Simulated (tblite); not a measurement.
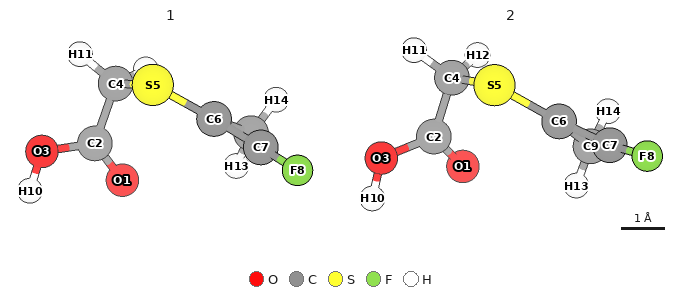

Two geometries of C5H5FO2S, drawn at one scale. One is the start of a relaxation, the other its converged end. A ball-and-stick model, seen at a tilt.

Level of theory: GFN2-xTB geometry optimisation, gas phase in tblite 0.8.0. 

### Which of the two is the end point?

Structure 1 is the relaxed one. The energy falls by 0.800 eV in 96 geometry steps. The atom that moves furthest after the best rigid fit is H13 (0.52 Å). Largest moves by element: H 0.52 Å, O 0.45 Å, F 0.45 Å, C 0.31 Å, S 0.05 Å. Some distances before and after: C2–O3 1.421 → 1.334 Å, S5–C6 1.798 → 1.714 Å, C7–F8 1.375 → 1.319 Å, O3–H10 1.021 → 0.971 Å. Bond angles that change, for instance: F8–C7–C9 154.5° → 143.8°, C6–C9–H14 110.4° → 119.6°, C6–C7–F8 141.5° → 149.9°. The run took 0.92 s on 1 thread of Arm Neoverse N1 (shared host).
